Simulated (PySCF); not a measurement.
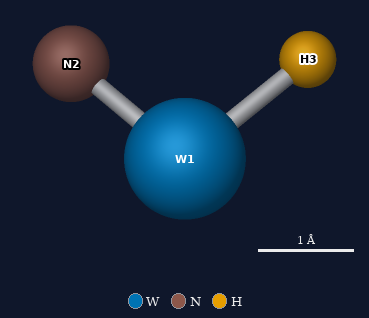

*The structure as given in the input (ball-and-stick view, seen at a tilt; atoms are numbered from 1 in the order of the input). Sticks mark near contacts.*

Bond lengths as drawn: H–W 1.70 Å and N–W 1.65 Å.

Frequency calculation, with input and output: WNH

- system: WNH
- method: UKS-based PBE0, W def2-TZVP with ECP60, N def2-TZVP, H def2-TZVP; non-relativistic Hamiltonian with a scalar-relativistic core potential; density fitting (PySCF 2.14.0)

**Input**
```python
from pyscf import gto, scf, dft
mol = gto.M(atom='''
W      0.078018    -0.000000    -0.084762
N     -1.126955     0.000000     1.039434
H      1.370688    -0.000000     1.019541''',
    basis={'W': 'def2-TZVP', 'N': 'def2-TZVP', 'H': 'def2-TZVP'},
    ecp={'W': 'def2-TZVP'},
    charge=0, spin=0)
mf = dft.UKS(mol, xc='PBE0')
mf.grids.atom_grid = (75, 302)
aux = {'W': 'def2-universal-JKFIT', 'N': 'def2-universal-JKFIT', 'H': 'def2-universal-JKFIT'}
mf = mf.density_fit(auxbasis=aux)
mf.conv_tol = 1e-09
mf.diis_space = 10
mf.max_cycle = 60
mf.verbose = 4
mf.kernel()
```

The script is an equivalent of the set-up of the self-consistent field. The run itself was carried out by a driver, which started from the orbitals of the step before it where there was one and computed the further properties.

Machine: 2 threads of Arm Neoverse N1, 54 GiB of memory available, shared host.

Launch command:
```bash
OMP_NUM_THREADS=2 python axn.py task.json out
```

**Log**
```
init E= -122.283740813786
  alpha nocc = 11  HOMO = -0.230724543628238  LUMO = -0.0975742441782621
  beta  nocc = 11  HOMO = -0.230724567427142  LUMO = -0.0975742441782621
  HOMO = -0.230724543628  LUMO = -0.0975742441783  gap/eV = 3.62320
cycle= 1 E= -122.283740813785  delta_E= 1.08e-12  |g|= 3.55e-06  |ddm|= 4.96e-06
  alpha nocc = 11  HOMO = -0.230724762870164  LUMO = -0.0975743910423989
  beta  nocc = 11  HOMO = -0.230724785193686  LUMO = -0.0975743910423989
  HOMO = -0.23072476287  LUMO = -0.0975743910424  gap/eV = 3.62321
Extra cycle  E= -122.283740813725  delta_E= 6.02e-11  |g|= 1.24e-05  |ddm|= 7.77e-06
converged SCF energy = -122.283740813725  <S^2> = 0.96990054  2S+1 = 2.2089822
```

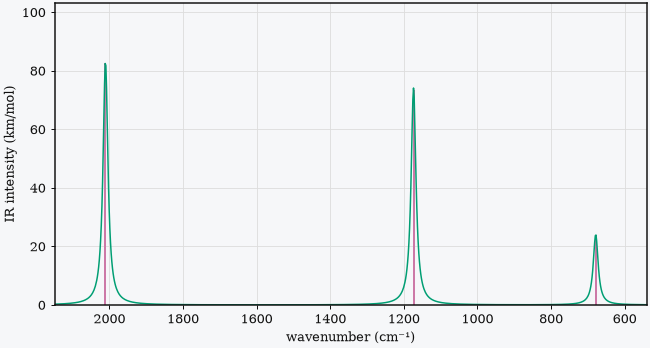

*Harmonic infrared spectrum, unscaled: sticks (degenerate modes added up, dark ones marked on the axis) with a Lorentzian envelope of 16 cm⁻¹ full width, scaled to the tallest stick.*

3 modes from 679 to 2011 cm⁻¹, none imaginary. The strongest line is at 2011 cm⁻¹ (83 km/mol). All modes, in cm⁻¹ (km/mol): 679 (24), 1174 (74), 2011 (83).

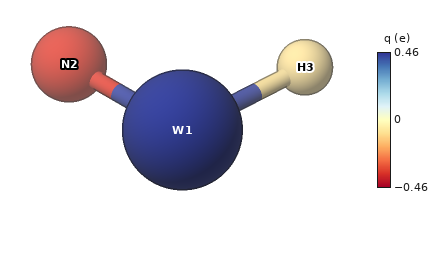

*Mulliken charges, as the colour of each atom (ball-and-stick view, seen at an oblique angle; atoms are numbered from 1 in the order of the input).*

By element: W +0.44, N −0.36 and H −0.09 e.

**Results in brief**

```csv
quantity,value
outcome,converged
total energy,−122.283741 hartree
⟨S²⟩,0.970
HOMO,−6.28 eV
LUMO,−2.66 eV
zero-point energy,0.008801 hartree
dipole moment,4.26 D
"wavenumbers, lowest and highest",679 and 2011 cm⁻¹
wall time,72 s (CPU time 2 min)
peak memory,0.85 GiB
```

**Remarks**

Checks after the run noted: the SCF density has lower symmetry than the nuclear frame; spin contamination. ⟨S²⟩ is 0.97 against 0.00 for a pure state: the solution is spin-contaminated.
